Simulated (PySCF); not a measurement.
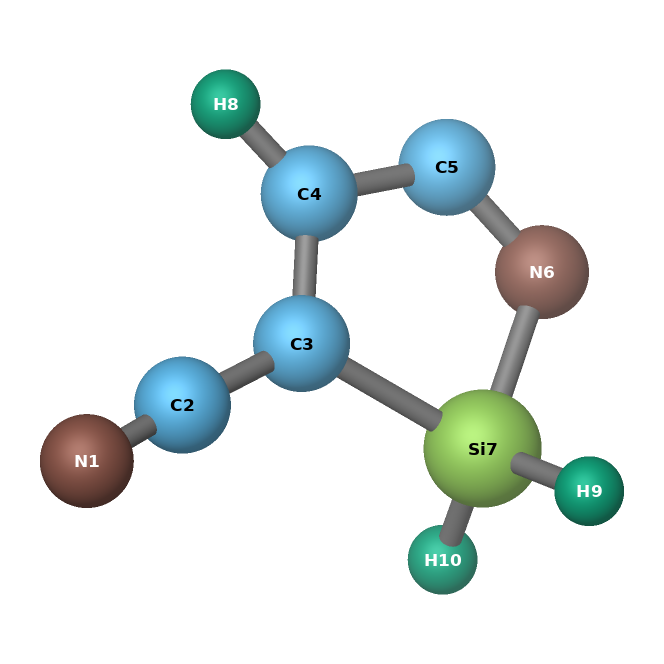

The species is neutral and a spin doublet. The computed structure is the end point of a GFN2-xTB optimisation. No frequency run is at hand to confirm it as a minimum. Level of theory: UKS B3LYP, pcH-1 on C H N Si, non-relativistic (PySCF 2.14.0). Fermi-contact and spin-dipolar terms alone, no spin-orbit part.

> Which nucleus has the largest dipolar (anisotropic) hyperfine coupling?

13C at C5: principal values −55.6, −48.3, 104.0 MHz.

List the isotropic and dipolar parts for the nuclei with the largest dipolar parts, one of each equivalent set.

```tsv
atom	isotope	a_iso (MHz)	dipolar part (MHz)
C5	13C	478.2	−55.6, −48.3, 104.0
Si7	29Si	−166.4	−30.3, 15.0, 15.3
C4	13C	147.6	−11.2, −10.0, 21.2
N6	14N	91.5	−11.3, −6.0, 17.3
H8	1H	−5.3	−7.4, −5.4, 12.8
C3	13C	5.8	−5.2, −0.9, 6.0
H9	1H	2.6	−2.4, −1.6, 4.0
N1	14N	0.5	−1.2, −0.7, 1.9
```

The geometry is semi-empirical. Around Si such bond lengths and angles can be off by a tenth of an ångström or more and by several degrees, and values that hang on the shape move with them.

Cost: the PySCF run behind this (10 atoms in its input) took 49 s on one thread of Intel Xeon Platinum 8488C, with a peak memory of 0.75 GiB. The host was shared with other jobs.
